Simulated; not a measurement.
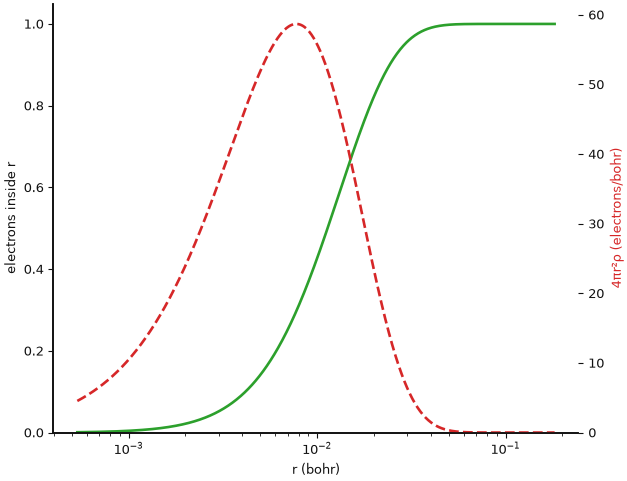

System: the Pu⁹³⁺ ion, configuration 1s1 (high spin). Method: scalar-relativistic Kohn-Sham, r2SCAN, spin-polarised, spherical densities, finite nucleus; computed with the in-house radial solver.

```
Z 94
configuration 1s1 2s0 2p0
relativity scalar-relativistic
functional r2scan,r2scan
spin polarised
nucleus finite rms 5.8948 fm
c 137.035999084
```

The plot shows the number of electrons inside radius r (solid) and the radial density 4πr²ρ (dashed).

What does the plot show?

The count levels off at 1 electrons. Half of them lie within 0.0114 bohr, 90 % within 0.0243 bohr and 99 % within 0.0399 bohr. The radial density has a single maximum, so no shell boundary shows.

Time and hardware: the run behind this needed 0.03 s (wall time) on one thread (processor not recorded).
